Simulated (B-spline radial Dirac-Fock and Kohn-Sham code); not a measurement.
Cm⁷⁺ in the configuration [Xe] 4f14 5d10 5f5 6s2 6p4. Level of theory: Dirac–Fock ΔSCF energies in intermediate coupling of the two holes, Coulomb rates, valence shells as spectators; calculated with a radial B-spline solver.

What should this plot look like? The Auger multiplet of an L2 hole with both final holes in M23, lines labelled by the leading pair of holes and J, broadened by 9.0 eV full width. Kinetic energies count from the vacuum level; very weak lines are left out. Lines are named by their largest jj component, which in light atoms can differ from the customary names.

The strongest line is L2-M2M3 J=2 at 12.646 keV (48 % of the multiplet), followed by L2-M2M2 J=0 at 11.531 keV (29 %), L2-M2M3 J=1 at 12.659 keV (22 %), L2-M3M3 J=0 at 13.733 keV (0.58 %). The lines shown span 11.53 keV to 13.76 keV.

The computed plot:

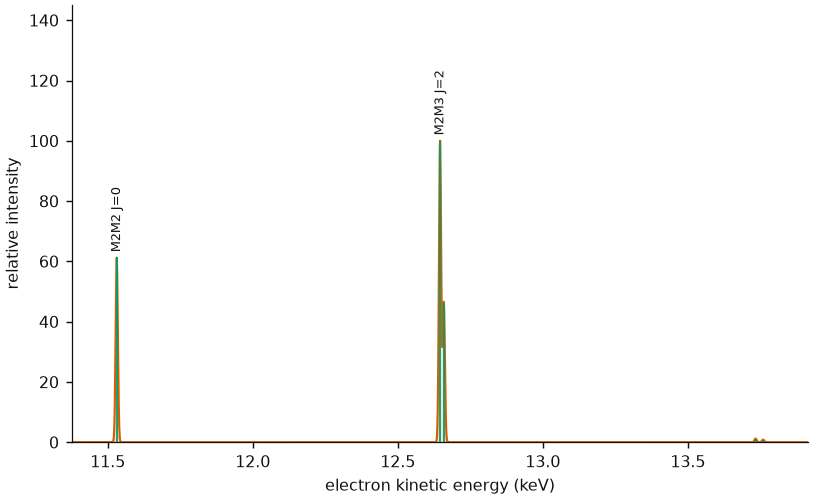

Run time: the run behind this needed 94 s of wall time on one thread of Arm Neoverse N1. The host was shared, so the time is rough.
